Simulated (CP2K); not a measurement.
**GeN2H4 (SMILES [NH2][Ge][NH2]) at PM6**

What is the energy change on altering one bond length of GeN2H4 at PM6? 

Program for the calculation: CP2K 2026.2.

6 further runs of the same task are left out: 6 that didn't finish.

**1. The system as given**

GeN2H4 has 7 atoms, charge 0, and is taken as a singlet. SMILES: `[NH2][Ge][NH2]`. Geometry: relaxed at PBE0-D4/def2-TZVP. This is one conformer, not always the lowest.

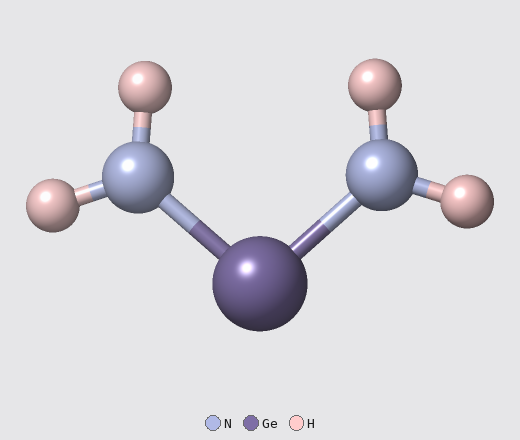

The structure, seen from a chosen angle (nitrogen light blue, germanium purple, hydrogen pink).

**2. A single-point energy at PM6**

molecule.xyz reads:

```xyz
7

N     -1.179700     0.092100    -0.683900
Ge    -0.069700    -1.237600    -0.102500
N      1.194700    -0.165000     0.665000
H     -2.029900    -0.124000    -1.176400
H     -1.047800     1.084700    -0.566600
H      1.191600     0.842500     0.702200
H      2.002000    -0.560700     1.116500
```

qs.inp reads:

```
&FORCE_EVAL
    METHOD QS
    &DFT
        &QS
            METHOD PM6
            EPS_DEFAULT 1.0E-10
            &SE
                &COULOMB
                    CUTOFF [angstrom] 50
                    RC_RANGE [angstrom] 0
                &END
                &EXCHANGE
                    CUTOFF [angstrom] 50
                    RC_RANGE [angstrom] 0
                &END
            &END
        &END
        &POISSON
            PERIODIC NONE
            POISSON_SOLVER ANALYTIC
        &END
        ! SCF settings
        &SCF
            SCF_GUESS ATOMIC
            EPS_SCF 1.0E-07
            MAX_SCF 150
            &DIAGONALIZATION
                ALGORITHM STANDARD
            &END
            &MIXING
                METHOD DIRECT_P_MIXING
                ALPHA 0.4
            &END
        &END
        ! extra output
        &PRINT
            &MOMENTS
                PERIODIC F
                REFERENCE COM
                MAX_MOMENT 1
            &END
            &MO ON
                ENERGIES T
                OCCUPATION_NUMBERS T
                NDIGITS 6
                &EACH
                    QS_SCF 0
                &END
                ADD_LAST NUMERIC
            &END
            &HIRSHFELD OFF
            &END
        &END
    &END
    ! structure
    &SUBSYS
        ! box in angstrom
        &CELL
            ABC 14 12.3 12.3
            PERIODIC NONE
        &END
        &TOPOLOGY
            COORD_FILE_NAME molecule.xyz
            COORD_FILE_FORMAT XYZ
            &CENTER_COORDINATES
            &END
        &END
    &END
&END
&GLOBAL
    PROJECT_NAME qs
    RUN_TYPE ENERGY
    PRINT_LEVEL MEDIUM
&END
```

The run is started by

```sh
$ OMP_NUM_THREADS=1 cp2k.psmp -i qs.inp -o qs.out
```

Output:

```text
CP2K| version string:                                       CP2K version 2026.2
[...]
 GLOBAL| Method name                                                        CP2K
[...]
 GLOBAL| Run type                                                         ENERGY
[...]
                             - Atoms:                                          7
[...]
                             - Spherical basis functions:                     16
[...]
 Number of electrons:                                                         18
[...]
     1 P_Mix/Diag. 0.40E+00    0.0     0.81113188       -13.6275670665 -1.36E+01
[...]
    18 DIIS/Diag.  0.42E-07    0.0     0.00000005       -18.1550946235 -1.42E-14
  *** SCF run converged in    18 steps ***
  Core-core repulsion energy [eV]:                            785.26287342311775
  Core Hamiltonian energy [eV]:                              -804.86257882044049
  Two-electron integral energy [eV]:                         -948.85108670999625
  Electronic energy [eV]:                                   -1279.28812217543850
  Total energy [eV]:                                         -494.02524875232081
  Atomic reference energy [eV]:                               494.28211932384619
  Heat of formation [kcal/mol]:                                 5.92357657059236
[...]
 SE_DIPOLE| Moment [Debye]         -0.09101565      -1.51765926      -0.12908550
 SE_DIPOLE| Derivative [a.u.]       0.00000000       0.00000000       0.00000000
 ENERGY| Total FORCE_EVAL ( QS ) energy [hartree]            -18.155094623505914
[...]
```

It took 2.4 s on 1 thread of AMD EPYC (Zen 3), shared host; peak memory 0.25 GiB.

**3. The distorted shape at the same level**

molecule.xyz reads:

```xyz
7

N     -1.178150    -0.411663    -0.702500
Ge    -0.068150    -1.741363    -0.121100
N      1.196250    -0.668763     0.646400
H     -2.028350    -0.627763    -1.195000
H     -1.046250     0.580937    -0.585200
H      1.191600     0.842500     0.702200
H      2.003550    -1.064463     1.097900
```

mol.inp reads:

```
&GLOBAL
   PROJECT_NAME mol
   RUN_TYPE ENERGY
   PRINT_LEVEL MEDIUM
&END GLOBAL

&FORCE_EVAL
   METHOD Quickstep
   &DFT
      &QS
         METHOD PM6
         EPS_DEFAULT 1.0E-10
         &SE
            &COULOMB
               CUTOFF [angstrom] 50
               RC_RANGE [angstrom] 0
            &END COULOMB
            &EXCHANGE
               CUTOFF [angstrom] 50
               RC_RANGE [angstrom] 0
            &END EXCHANGE
         &END SE
      &END QS
      &POISSON
         PERIODIC NONE
         POISSON_SOLVER ANALYTIC
      &END POISSON
      &SCF
         SCF_GUESS ATOMIC
         EPS_SCF 1.0E-07
         MAX_SCF 150
         &DIAGONALIZATION
            ALGORITHM STANDARD
         &END DIAGONALIZATION
         &MIXING
            METHOD DIRECT_P_MIXING
            ALPHA 0.4
         &END MIXING
      &END SCF
      &PRINT
         &MOMENTS
            PERIODIC F
            REFERENCE COM
            MAX_MOMENT 1
         &END MOMENTS
         &MO ON
            ENERGIES T
            OCCUPATION_NUMBERS T
            NDIGITS 6
            &EACH
               QS_SCF 0
            &END EACH
            ADD_LAST NUMERIC
         &END MO
         &HIRSHFELD OFF
         &END HIRSHFELD
      &END PRINT
   &END DFT
   &SUBSYS
      &CELL
         ABC 14 12.6 12.3
         PERIODIC NONE
      &END CELL
      &TOPOLOGY
         COORD_FILE_NAME molecule.xyz
         COORD_FILE_FORMAT XYZ
         &CENTER_COORDINATES
         &END CENTER_COORDINATES
      &END TOPOLOGY
   &END SUBSYS
&END FORCE_EVAL
```

The run is started by

```sh
$ OMP_NUM_THREADS=1 cp2k.psmp -i mol.inp > mol.out 2>&1
```

Output:

```text
CP2K| version string:                                       CP2K version 2026.2
[...]
 GLOBAL| Method name                                                        CP2K
[...]
 GLOBAL| Run type                                                         ENERGY
[...]
                             - Atoms:                                          7
[...]
                             - Spherical basis functions:                     16
[...]
 Number of electrons:                                                         18
[...]
     1 P_Mix/Diag. 0.40E+00    0.0     0.80513496       -13.8148946501 -1.38E+01
[...]
    18 DIIS/Diag.  0.44E-07    0.0     0.00000007       -18.0714541616  0.00E+00
  *** SCF run converged in    18 steps ***
  Core-core repulsion energy [eV]:                            765.34266985016052
  Core Hamiltonian energy [eV]:                              -800.74400531744561
  Two-electron integral energy [eV]:                         -912.69588113801467
  Electronic energy [eV]:                                   -1257.09194588645300
  Total energy [eV]:                                         -491.74927603629243
  Atomic reference energy [eV]:                               494.28211932384619
  Heat of formation [kcal/mol]:                                58.40875841105334
[...]
 SE_DIPOLE| Moment [Debye]         -0.14702397      -2.14364205      -0.18559906
 SE_DIPOLE| Derivative [a.u.]       0.00000000       0.00000000       0.00000000
 ENERGY| Total FORCE_EVAL ( QS ) energy [hartree]            -18.071454161557117
[...]
```

Run time: 2.2 s. Hardware: 1 thread of AMD EPYC (Zen 3), shared host; peak memory 0.25 GiB.

**4. Outcome**

Level: PM6.

```
                                                         quantity          value
                                        first shape: total energy   -18.15509 Eh
                                       first shape: dipole moment         1.53 D
                                         first shape: HOMO energy       -8.62 eV
                                   first shape: heat of formation   5.9 kcal/mol
                                    distorted shape: total energy   -18.07145 Eh
                                   distorted shape: dipole moment         2.16 D
                                     distorted shape: HOMO energy       -8.34 eV
                               distorted shape: heat of formation  58.4 kcal/mol
energy change with the N3–H6 bond stretched from 1.008 to 1.512 Å       2.276 eV
```

What this shows: One bond (distorted shape) is far stretched, which a spin-restricted single reference describes badly. With the N3–H6 bond stretched from 1.008 to 1.512 Å the energy rises by 2.28 eV (220 kJ/mol). The first shape isn't relaxed at this level, so the change isn't measured from a minimum. A restricted reference can't describe the breaking bond well at this length.
